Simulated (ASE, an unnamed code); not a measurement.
# Relaxing fluorite-type ZrO2, displaced supercell (96 atoms)

Aim: bring fluorite-type ZrO2, displaced supercell (96 atoms) to a nearby minimum of the energy and see what moves.

Main program and level: unnamed code; Kohn-Sham DFT, PBE, PAW (set soft_2), plane waves.

### Step 1. Starting point

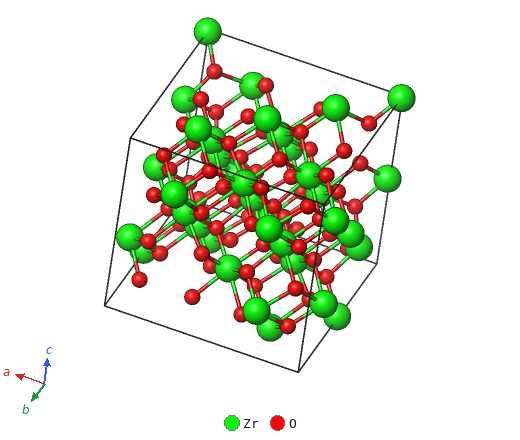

The cell as given, from a free direction (zirconium green, oxygen red). Some periodic images of atoms are drawn too.

The cell holds 96 atoms: 32 Zr and 64 O. Cell: a = 10.140 Å, b = 10.140 Å, c = 10.140 Å, α = 90.0°, β = 90.0°, γ = 90.0°. It derives from ZrO2 (fluorite-type), repeated 2×2×2. Fluorite-type ZrO2 (a = 5.07 Å), 2 x 2 x 2 conventional cells; every coordinate displaced by a Gaussian of 0.09 Å.

Limits known from the start: Sampling is at Γ alone, for a cell whose shortest periodic width is 10 Å.

### Step 2. Single point at the start

A single point comes first, to see the forces before anything moves.

Contents of input.yaml:

```yaml
crystal:
  lattice:
    - [10.14, 0.0, 0.0]
    - [0.0, 10.14, 0.0]
    - [0.0, 0.0, 10.14]
  atoms:
    - { symbol: Zr, position: [0.00059, 0.01395, 0.99589] }
    - { symbol: O, position: [0.11737, 0.11526, 0.12058] }
    - { symbol: O, position: [0.37827, 0.36956, 0.36698] }
    - { symbol: Zr, position: [0.02686, 0.24258, 0.24635] }
    [... 86 atom lines left out ...]
    - { symbol: Zr, position: [0.7509, 0.48468, 0.75272] }
    - { symbol: O, position: [0.86143, 0.62467, 0.89247] }
    - { symbol: O, position: [0.63615, 0.86302, 0.60768] }
    - { symbol: Zr, position: [0.75098, 0.74208, 0.48945] }
    - { symbol: O, position: [0.88057, 0.86903, 0.62233] }
    - { symbol: O, position: [0.62333, 0.63253, 0.87765] }
kpoints:
  mp_grid: { grid: [1, 1, 1] }
hamiltonian:
  xc: pbe
scf:
  occupations: { method: fixed }
output:
  forces: true
  stress: true
  populations: true
  dos:
    method: { smearing: { sigma: 0.15 } }
    de: 0.1
    projected: { site_lists: { O: [O], Zr: [Zr] } }
  eigenvalues: true
```

Launch:

```sh
$ dft run input.yaml --threads 4 --pin off --max-ram 8192MiB --backend cpu --events-out ev --progress --plain --runs-dir out
```

Wall time 6.3 s (4 threads of AMD EPYC 9R45, shared host); peak memory 1.7 GiB.

Read from the output:

```
free energy                                      : -170342.8557 eV
free energy per atom                             : -1774.4047 eV/atom
SCF cycles                                       : 9
pressure                                         : 15.73 GPa
r.m.s. force component                           : 1.629 eV/Å
longest force                                    : 7.573 eV/Å
Fermi energy                                     : 12.85 eV
gap (highest filled to lowest empty level) : 2.63 eV
spilling of the projection                       : 0.004426
```

The r.m.s. force component of 1.6 eV/Å and the pressure of 16 GPa set the starting point.

Length of the force by element:

| element | coordination | atoms | mean length of the force (eV/Å) | spread | least | most |
| --- | --- | --- | --- | --- | --- | --- |
| O | all | 64 | 2.43 | 1.15 | 0.773 | 6.19 |
| Zr | all | 32 | 2.77 | 1.34 | 0.646 | 7.57 |

### Step 3. Relaxation

The atoms are relaxed in the fixed cell, aiming at the force tolerance of the input.

input.yaml, the sections that differ from step 2:

```yaml
output:
  forces: true
relax:
  f_tol: 0.05
  max_steps: 200
# crystal, kpoints, hamiltonian, scf: as in step 2
```

It took 25 s on 4 threads; peak memory 1.6 GiB; 92 s of CPU time.

Step by step:

| step | energy less that of the first step (eV) | largest force component (eV/Å) |
| --- | --- | --- |
| 1 | 0.0000 | 5.6722 |
| 2 | -13.1939 | 1.6626 |
| 3 | -17.4189 | 0.3843 |
| 4 | -18.7829 | 0.1628 |
| 5 | -19.1243 | 0.0183 |
| 6 | -18.7907 | 0.4492 |
| 7 | -19.1330 | 0.0490 |

Relaxation step 6 was tried and not accepted.

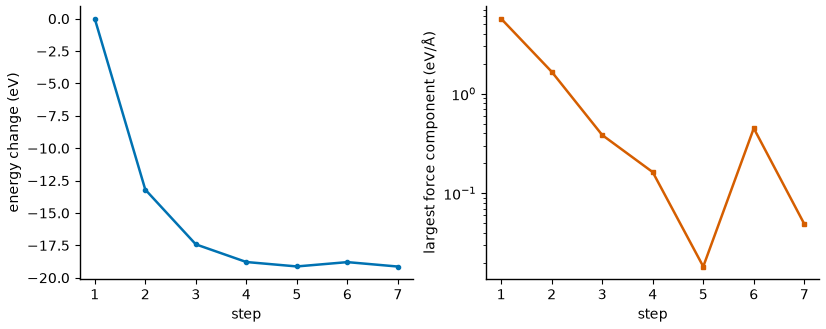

Energy and largest force along the relaxation.

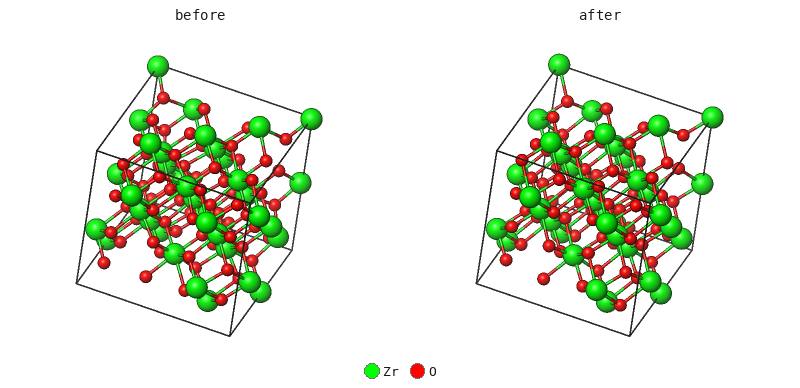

Before and after, at one scale.

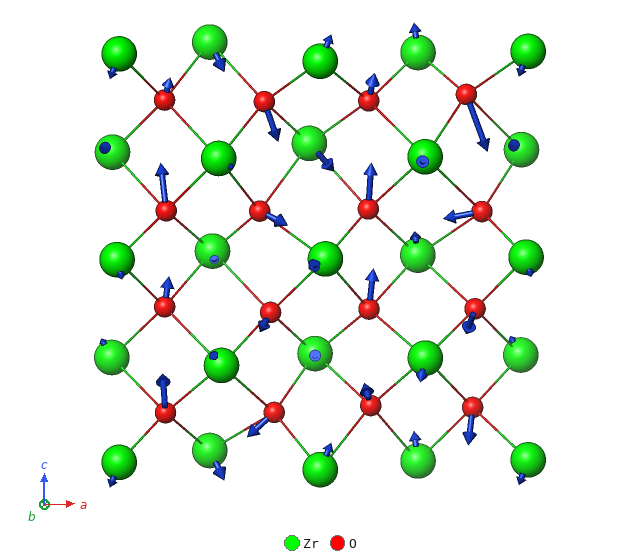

Displacements in the relaxation, exaggerated; the longest in the cell stands for 0.45 Å. Drawn is a slice 4 Å thick, seen along the normal of the ac plane.

The atoms that moved most (Å):

| atom | dx | dy | dz | length |
| --- | --- | --- | --- | --- |
| O92 | 0.154 | -0.025 | -0.421 | 0.449 |
| O26 | 0.001 | 0.314 | 0.256 | 0.405 |
| O57 | 0.041 | -0.037 | -0.390 | 0.394 |
| O33 | -0.009 | 0.076 | -0.371 | 0.379 |
| O75 | 0.051 | -0.120 | 0.348 | 0.371 |
| Zr70 | -0.345 | -0.096 | -0.017 | 0.359 |
| O68 | -0.250 | -0.103 | -0.229 | 0.354 |
| O29 | 0.124 | -0.110 | -0.311 | 0.353 |

The relaxation changed the energy by -199 meV/atom, and atoms moved by 0.24 Å r.m.s., 0.45 Å at most.

### Step 4. Structure statistics after relaxation

Bonds before and after, by the cutoffs listed below:

| pair | bonds before | bonds after | mean before (Å) | mean after (Å) | spread before (Å) | spread after (Å) |
| --- | --- | --- | --- | --- | --- | --- |
| O-Zr | 256 | 256 | 2.203 | 2.203 | 0.138 | 0.131 |

Density 6.28 g/cm³, 10.86 Å³ an atom.

g(r), total and by pair (bins of 0.2 Å):

| r (Å) | total | O-O | O-Zr | Zr-Zr |
| --- | --- | --- | --- | --- |
| 2.00 | 2.67 | 0.00 | 6.00 | 0.00 |
| 2.20 | 0.00 | 0.00 | 0.00 | 0.00 |
| 2.40 | 2.13 | 0.00 | 4.79 | 0.00 |
| 2.60 | 2.64 | 5.95 | 0.00 | 0.00 |
| 2.80 | 0.00 | 0.00 | 0.00 | 0.00 |
| 3.00 | 0.00 | 0.00 | 0.00 | 0.00 |
| 3.20 | 0.92 | 2.06 | 0.00 | 0.00 |
| 3.40 | 0.15 | 0.35 | 0.00 | 0.00 |
| 3.60 | 2.25 | 2.02 | 0.00 | 12.15 |
| 3.80 | 0.04 | 0.08 | 0.00 | 0.00 |
| 4.00 | 1.44 | 1.60 | 1.62 | 0.00 |
| 4.20 | 2.60 | 0.00 | 5.86 | 0.00 |
| 4.40 | 1.79 | 2.71 | 1.32 | 0.00 |
| 4.60 | 0.00 | 0.00 | 0.00 | 0.00 |
| 4.80 | 0.00 | 0.00 | 0.00 | 0.00 |
| 5.00 | 1.00 | 1.51 | 0.00 | 3.02 |
| 5.20 | 0.41 | 0.93 | 0.00 | 0.00 |
| 5.40 | 1.18 | 0.00 | 2.66 | 0.00 |
| 5.60 | 2.27 | 2.67 | 2.44 | 0.00 |
| 5.80 | 0.24 | 0.55 | 0.00 | 0.00 |
| 6.00 | 0.94 | 2.13 | 0.00 | 0.00 |
| 6.20 | 1.49 | 1.34 | 0.00 | 8.05 |
| 6.40 | 1.12 | 1.26 | 1.26 | 0.00 |
| 6.60 | 1.06 | 0.00 | 2.39 | 0.00 |
| 6.80 | 0.50 | 0.00 | 1.13 | 0.00 |
| 7.00 | 0.00 | 0.00 | 0.00 | 0.00 |
| 7.20 | 1.26 | 1.89 | 0.19 | 3.02 |
| 7.40 | 1.45 | 0.59 | 2.66 | 0.00 |

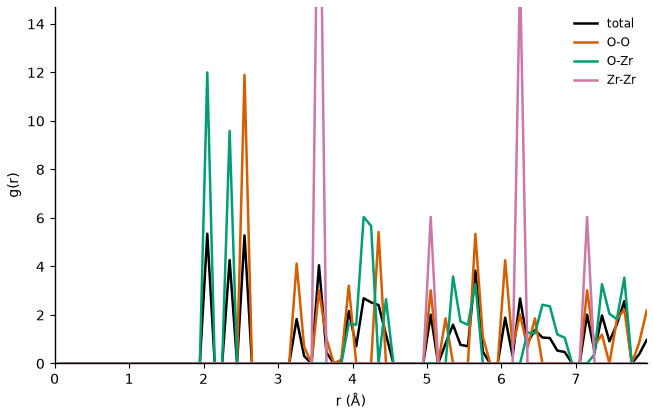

Pair distribution functions, with peaks cut at 14.

Bonds by pair of elements; cutoffs follow the first minimum of g(r), held within bounds set by covalent radii, and pairs that aren't listed don't count as bonded:

| pair A-B | cutoff (Å) | bonds | mean length (Å) | spread (Å) | shortest (Å) | B about A | A about B |
| --- | --- | --- | --- | --- | --- | --- | --- |
| O-Zr | 2.82 | 256 | 2.20 | 0.131 | 2.06 | 4 | 8 |

How many atoms have how many bonded neighbours:

| element | mean | 4 | 8 |
| --- | --- | --- | --- |
| O | 4 | 64 | 0 |
| Zr | 8 | 0 | 32 |

Bond angles (no mean is given where the spread exceeds 20°):

| angle | count | mean (°) | spread (°) |
| --- | --- | --- | --- |
| O-Zr-O | 896 | - | - |
| Zr-O-Zr | 384 | 109 | 5.6 |

By these cutoffs all O atoms have 4 and all Zr atoms have 8 bonded neighbours.

### Step 5. Single point at the relaxed geometry

The electronic structure is read at the final geometry, in a run of its own.

Contents of input.yaml:

```yaml
crystal:
  lattice:
    - [10.14, 0.0, 0.0]
    - [0.0, 10.14, 0.0]
    - [0.0, 0.0, 10.14]
  atoms:
    - { symbol: Zr, position: [7.0e-05, 0.99808, 0.99835] }
    - { symbol: O, position: [0.12356, 0.12192, 0.14592] }
    - { symbol: O, position: [0.37405, 0.37265, 0.39592] }
    - { symbol: Zr, position: [3.0e-05, 0.24809, 0.24843] }
    [... 86 atom lines left out ...]
    - { symbol: Zr, position: [0.75017, 0.49808, 0.74831] }
    - { symbol: O, position: [0.87664, 0.62223, 0.85092] }
    - { symbol: O, position: [0.62646, 0.87274, 0.6009] }
    - { symbol: Zr, position: [0.7501, 0.74802, 0.49842] }
    - { symbol: O, position: [0.87664, 0.87383, 0.64567] }
    - { symbol: O, position: [0.62637, 0.62332, 0.89578] }
kpoints:
  mp_grid: { grid: [1, 1, 1] }
hamiltonian:
  xc: pbe
scf:
  occupations: { method: fixed }
output:
  forces: true
  stress: true
  populations: true
  dos:
    method: { smearing: { sigma: 0.15 } }
    de: 0.1
    projected: { site_lists: { O: [O], Zr: [Zr] } }
  eigenvalues: true
  write_density: true
  write_potential: true
  volumetric_format: npy
  elf: true
```

Wall time 6.5 s (4 threads); peak memory 1.7 GiB; 24 s of CPU time.

Read from the output:

| Property | Result |
| --- | --- |
| free energy | -170361.9887 eV |
| free energy per atom | -1774.6040 eV/atom |
| SCF cycles | 8 |
| pressure | 11.98 GPa |
| r.m.s. force component | 0.01762 eV/Å |
| longest force | 0.06486 eV/Å |
| Fermi energy | 11.88 eV |
| gap (highest filled to lowest empty level) | 3.882 eV |
| spilling of the projection | 0.004225 |

Löwdin charges by element (they lack the spilled electrons, 0.034 e an atom on average):

| element | coordination | atoms | mean charge (e) | spread | least | most |
| --- | --- | --- | --- | --- | --- | --- |
| O | all | 64 | -0.673 | 1.0e-4 | -0.673 | -0.673 |
| Zr | all | 32 | 1.45 | 0.0045 | 1.44 | 1.45 |

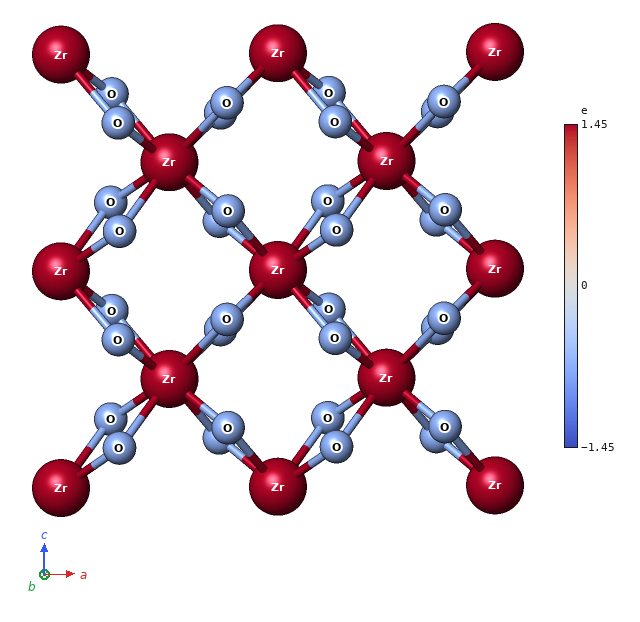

Atoms coloured by Löwdin charge. Drawn is a slice 4 Å thick, seen along the normal of the ac plane.

Density of states as counts of states in windows of 1 eV (from the Fermi level), total and the larger projections:

| from (eV) | to (eV) | total | O p | Zr d |
| --- | --- | --- | --- | --- |
| -14 | -6 | 0.0 | 0.0 | 0.0 |
| -6 | -5 | 6.3 | 4.0 | 1.8 |
| -5 | -4 | 70.0 | 49.5 | 17.9 |
| -4 | -3 | 60.0 | 41.6 | 16.2 |
| -3 | -2 | 93.1 | 77.9 | 9.0 |
| -2 | -1 | 70.9 | 60.9 | 7.2 |
| -1 | 0 | 73.7 | 67.7 | 4.5 |
| 0 | 1 | 10.0 | 9.5 | 0.3 |
| 1 | 3 | 0.0 | 0.0 | 0.0 |
| 3 | 4 | 1.5 | 0.0 | 1.5 |
| 4 | 5 | 57.7 | 3.8 | 52.3 |

With fixed occupations the program's Fermi level is the highest filled level; weight inside the gap is the broadening of levels at its edges.

Between -26 and -14 eV lie 297 more states.

The stored curve holds about 681 of the 768 electrons; the rest, give or take the few that broadening carries across the Fermi level, lie in deeper levels below its range.

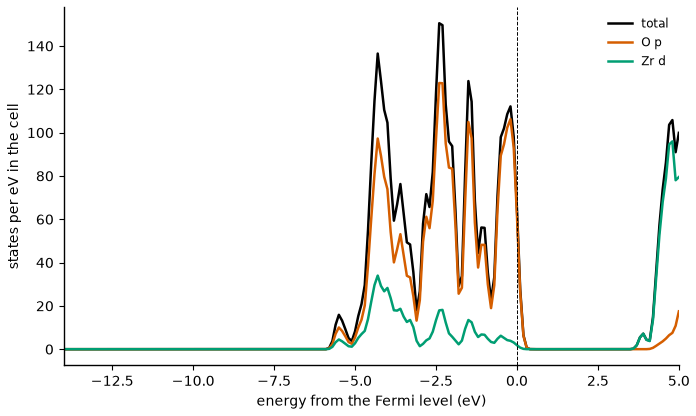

Total and projected density of states, with the broadening of the input.

The levels nearest the highest filled one (over half full), pooled over k-points and spins:

| level less the highest filled one (eV) | occupation |
| --- | --- |
| -0.103 | 2 |
| -0.0763 | 2 |
| -0.0029 | 2 |
| -0.002 | 2 |
| -6.0e-4 | 2 |
| 0 | 2 |
| 3.88 | 0 |
| 4.33 | 0 |
| 4.33 | 0 |
| 4.34 | 0 |
| 4.34 | 0 |
| 4.49 | 0 |

Mean Löwdin charges: O -0.67, Zr +1.45 e (they miss 0.42 % of the electrons, so they add up to more than the cell's charge). The largest share in the top eV of filled states is O p (94 % of the projected weight), and in the lowest eV of empty states Zr d (93 % of the projected weight).

Runs without a result: basis.ecutwfc = "600 eV" and total_charge = -1 (refused).

### Step 6. Outcome

- energy change in the relaxation: -199.3 meV/atom
- r.m.s. displacement: 0.237 Å
- largest displacement: 0.449 Å
- free energy per atom: -1774.6040 eV/atom
- density: 6.28 g/cm³
- pressure: 11.98 GPa
- r.m.s. force component: 0.01762 eV/Å
- gap (highest filled to lowest empty level): 3.882 eV
- wall time of the 3 DFT runs: 38 s

Relaxation lowers the energy by 199 meV/atom and moves atoms by 0.24 Å r.m.s.; the r.m.s. force component goes from 1.6 to 0.018 eV/Å, the pressure goes from 16 to 12 GPa, and the gap from 2.63 to 3.88 eV. By the final cutoffs no bond was broken or made. From the first step to the last the energy fell by 19.133 eV, and the largest move was 0.45 Å (O92). By these cutoffs all O atoms have 4 and all Zr atoms have 8 bonded neighbours. Between filled and empty levels lie 3.88 eV at Γ alone; the mesh holds the band edges only if they fold onto it, so the gap at this level can be narrower or closed, while semilocal functionals tend to narrow gaps against experiment.

Caveats: The stress is far from hydrostatic: its diagonal is 9.6, 9.6, 16.7 GPa, compression counted positive. The pressure of 12 GPa shows the cell to be compressed for this functional.

[Logs are printed without paths, hosts, clocks, repeated set-up lines and the standing remarks that a program may print on its own settings, such as how far it seeks lower states.]

[Hosts, paths, dates, database ids (printed as entryN), source tags and the programs' standing remarks are cut or masked in the printed files.]
